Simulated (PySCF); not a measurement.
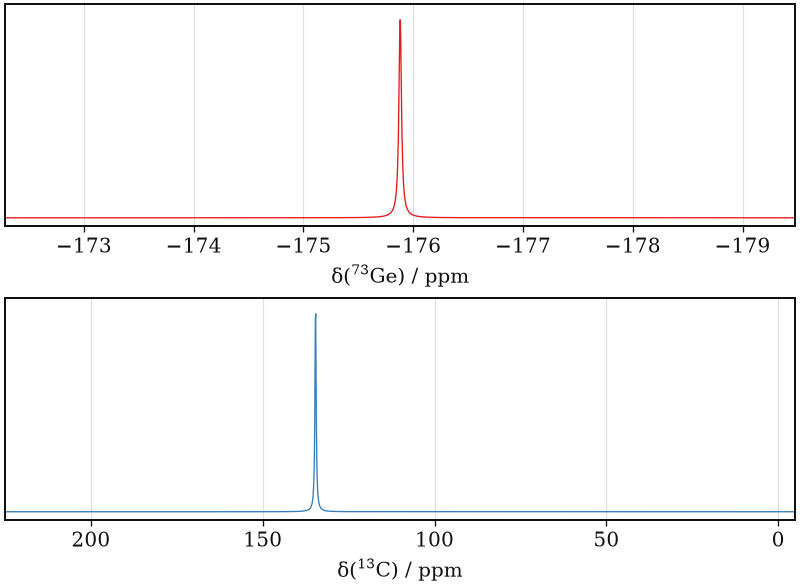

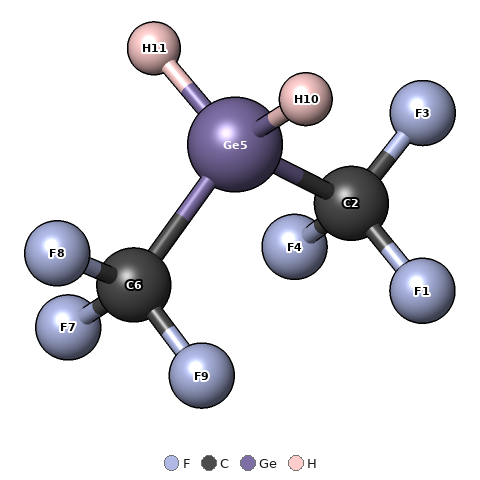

Spectrum and numbered structure of C₂H₂F₆Ge (bis(trifluoromethyl)germane), SMILES F[C](F)(F)[GeH2][C](F)(F)F, singlet. GIAO shifts, PBE0/pcSseg-1 (IEF-PCM benzene) in PySCF 2.14.0, at a PBE0-D3(BJ)/def2-SVP geometry (no frequency check), against GeMe₄ for ⁷³Ge and TMS for ¹³C computed at the same level. fully decoupled, line heights follow the number of nuclei, widths are arbitrary (no quadrupolar broadening); values of one conformer, averaged over methyl-type rotors and exact or near symmetry.

Where does the ⁷³Ge line lie?

Answer. At −175.9 ppm (Ge5).

Where does the ¹³C line lie?

Answer. At 134.6 ppm (C2 and C6).

Note: relativity, spin-orbit coupling included, is left out, which matters for Ge nuclei and their neighbours.

Run time: the PBE0/pcSseg-1 NMR shielding run behind this (11 atoms in its input) took 25 s of wall time on one thread of Arm Neoverse V1, with a peak memory of 0.95 GiB. The host was shared with other jobs, which can slow a run.
